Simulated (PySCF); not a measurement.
# NMR shielding calculation of C$_{6}$H$_{6}$F$_{2}$O

System: C$_{6}$H$_{6}$F$_{2}$O.
Method: GIAO PBE0/cc-pVDZ NMR shielding, non-relativistic, gas phase (PySCF 2.14.0).

The geometry comes from this level: GFN2-xTB. It belongs to a series of runs on one base structure; here: PBE0/cc-pVDZ; aux def2-universal-jkfit. Figures and captions count atoms from 1; the log counts them from 0 in places.

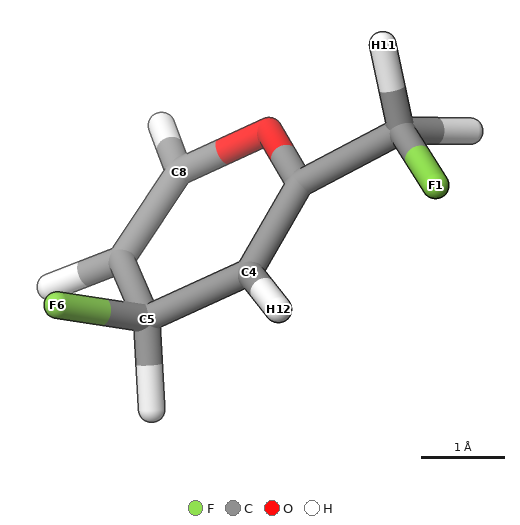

Figure 1. The structure (stick view, seen at a tilt; atoms are numbered from 1 in the order of the input). Bond lengths as drawn: C–C 1.33 to 1.50 Å, C–F 1.36 to 1.41 Å, C–H 1.08 to 1.10 Å and C–O 1.36 Å.

Input file:
```
{"job": {"kind": "nmr", "xc": "PBE0", "basis": "cc-pVDZ", "pop": true, "scf": {"aux": "def2-universal-jkfit"}}, "charge": 0, "multiplicity": 1}
F      2.915314    -0.918984    -0.121176
C      2.310220     0.302496    -0.058399
C      0.811473     0.173545    -0.033773
C      0.148225    -0.978996    -0.049765
C     -1.343582    -1.035744     0.019096
F     -1.724350    -1.642144     1.232553
C     -1.915523     0.344847    -0.033389
C     -1.137500     1.419647    -0.017568
O      0.219204     1.403270    -0.025516
H      2.632599     0.874753    -0.936255
H      2.664530     0.799387     0.852442
H      0.687423    -1.911167    -0.053967
H     -1.771698    -1.699085    -0.747263
H     -2.987260     0.444554    -0.023457
H     -1.513489     2.431610    -0.025474
```

The first line tells a small driver script what to run in PySCF; the rest is the geometry in Å.

Command:
```bash
OMP_NUM_THREADS=1 python <driver script> task.json out
```

Log:
```
final grid: 133896 points
cycle   1  E = -506.4842364660  dE =  1.582e+00  |g| = 7.767e-01  |ddm| = 7.290e+00
cycle   2  E = -506.3768364933  dE =  1.074e-01  |g| = 1.112e+00  |ddm| = 2.550e+00
cycle   3  E = -506.5920134489  dE = -2.152e-01  |g| = 1.057e-01  |ddm| = 1.526e+00
cycle   4  E = -506.5937831071  dE = -1.770e-03  |g| = 6.294e-02  |ddm| = 2.343e-01
cycle   5  E = -506.5946021625  dE = -8.191e-04  |g| = 1.883e-02  |ddm| = 9.678e-02
cycle   6  E = -506.5946800000  dE = -7.784e-05  |g| = 5.241e-03  |ddm| = 3.256e-02
cycle   7  E = -506.5946859671  dE = -5.967e-06  |g| = 1.325e-03  |ddm| = 8.200e-03
cycle   8  E = -506.5946863492  dE = -3.821e-07  |g| = 2.629e-04  |ddm| = 2.152e-03
cycle   9  E = -506.5946863644  dE = -1.517e-08  |g| = 9.277e-05  |ddm| = 4.959e-04
cycle  10  E = -506.5946863663  dE = -1.884e-09  |g| = 2.701e-05  |ddm| = 1.731e-04
cycle  11  E = -506.5946863664  dE = -1.430e-10  |g| = 9.710e-06  |ddm| = 4.712e-05
converged SCF energy = -506.5946863664

GIAO shielding tensors (ppm)
atom      isotropic    diamagn.    paramagn.     s11        s22        s33       span
  0 F      443.764     470.957     -27.193    417.609    432.592    481.091     63.482
  1 C      121.220     243.153    -121.934     91.339    100.214    172.106     80.768
  2 C       46.113     257.213    -211.100    -42.878     63.843    117.375    160.253
  3 C       98.081     258.891    -160.810      9.275    104.421    180.547    171.272
  4 C      120.929     243.508    -122.579     80.998     98.317    183.472    102.474
  5 F      323.602     471.604    -148.002    213.301    326.003    431.502    218.201
  6 C       92.976     257.217    -164.241     -0.978    107.534    172.371    173.348
  7 C       57.388     253.110    -195.722    -34.943     78.297    128.809    163.752
  8 O      166.738     396.287    -229.549     54.832     93.747    351.634    296.802
  9 H       26.656      27.913      -1.257     22.396     27.355     30.218      7.821
 10 H       26.584      27.954      -1.370     22.434     27.187     30.132      7.697
 11 H       26.046      33.512      -7.466     22.864     25.144     30.129      7.265
 12 H       25.880      29.164      -3.283     23.016     25.209     29.416      6.401
 13 H       26.321      29.887      -3.566     24.441     26.540     27.983      3.542
 14 H       24.887      29.962      -5.076     21.406     26.062     27.193      5.788
```

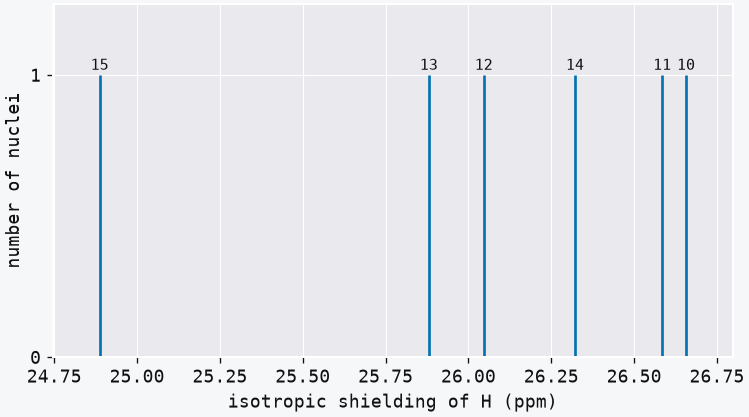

Figure 2. Isotropic shieldings of the hydrogen nuclei in this fixed geometry, labelled by atom number; shielding grows to the right, so chemical shift grows to the left. The least shielded is H15 (24.9 ppm), the most shielded H10 (26.7 ppm).

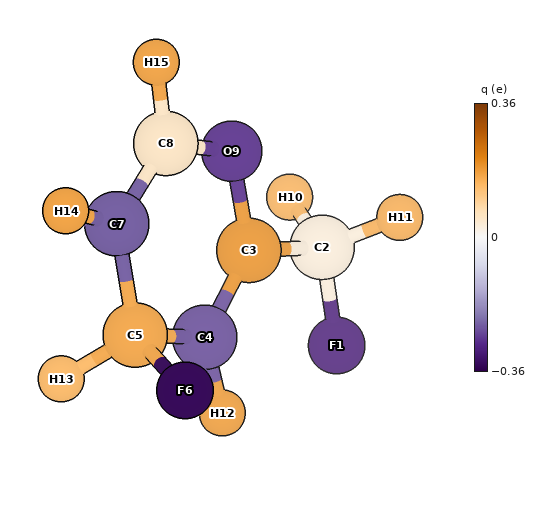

Figure 3. IAO charges, as the colour of each atom (ball-and-stick view, seen at a tilt; atoms are numbered from 1 in the order of the input). By element: F −0.34 to −0.30, C −0.24 to +0.19, O −0.28 and H +0.14 to +0.18 e.

Key numbers:

| quantity | value |
| --- | --- |
| outcome | converged |
| total energy | −506.594686 hartree |
| HOMO | −6.96 eV |
| LUMO | 0.05 eV |
| dipole moment | 2.53 D |
| isotropic shielding, F | 323.6 to 443.8 ppm |
| isotropic shielding, C | 46.1 to 121.2 ppm |
| isotropic shielding, O | 166.7 ppm |
| isotropic shielding, H | 24.9 to 26.7 ppm |
| hardware | 1 CPU thread, shared host |
| wall time | 20 s |
| peak memory | 0.71 GiB |

Remarks:

Settings chosen away from the usual ones: PBE0/cc-pVDZ; aux def2-universal-jkfit.

Hardware used: one thread of Arm Neoverse V2. The machine was shared with other jobs.
